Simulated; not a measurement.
Input file:

```
crystal:
  lattice:
    - [3.795, 0.0, 0.0]
    - [-1.8975, 3.2865664074, 0.0]
    - [0.0, 0.0, 28.0]
  atoms:
    - { symbol: Si, position: [0.3333333333, 0.6666666667, 0.5051071429] }
    - { symbol: Ge, position: [0.6666666667, 0.3333333333, 0.4948928571] }
  periodic: [true, true, false]
basis:
  ecutwfc: 420
kpoints:
  mp_grid: { grid: [12, 12, 1] }
hamiltonian:
  xc: pbe
  pseudopotentials: { kind: paw, paw: { folder: soft_1 } }
scf:
  occupations: { method: gaussian, width: 0.1 }
output:
  forces: true
  stress: true
  eigenvalues: true
  write_density: true
  write_potential: true
  elf: true
  volumetric_format: npy
```

Run with:

```sh
dft run input.yaml --threads 1 --pin off --max-ram 3072MiB --backend cpu --events-out ev --progress --plain --runs-dir out
```

A point of a scan over the structure, not its minimum; not relaxed (largest force 0.5 eV/Å); PAW files of the earlier set (soft_1).

Computed with DFT PBE, scalar-relativistic, plane waves, PAW.

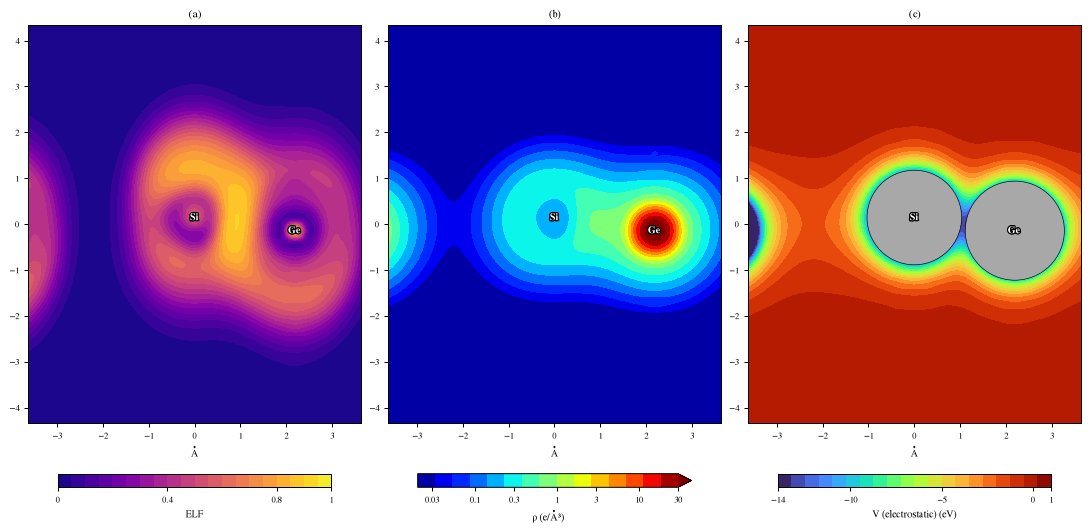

SiGe (slab). (a) ELF; (b) valence pseudo-density; (c) electrostatic potential (local pseudopotential plus Hartree) felt by an electron on the (110) plane of the calculation cell, a cut from vacuum to vacuum. Grey discs cover the atomic cores in the potential map.

In a PAW calculation such maps are meaningful between the atoms, not at the nuclei.

What does the map show?

Atoms in the plane: Si and Ge.
Si–Ge (2.21 Å): ρ is about 0.69 e/Å³ halfway; the ELF peaks at about 0.90 between the atoms, as expected for localised, covalent bonding.
The density dies away to nearly zero in the vacuum.
The features right at Ge lie inside the PAW spheres, where the map follows smoothed inner orbitals and isn't to be read closely.
Outside the cores the potential energy rises away from the atoms and is highest in the vacuum; its zero is arbitrary.

Timing: the PBE single point behind this (2 atoms in its input) took 20 s on one thread of Intel Xeon Platinum 8259CL (Skylake/Cascade Lake), with a peak memory of 0.53 GiB. The host was shared, so the time is rough. The program was a development build.
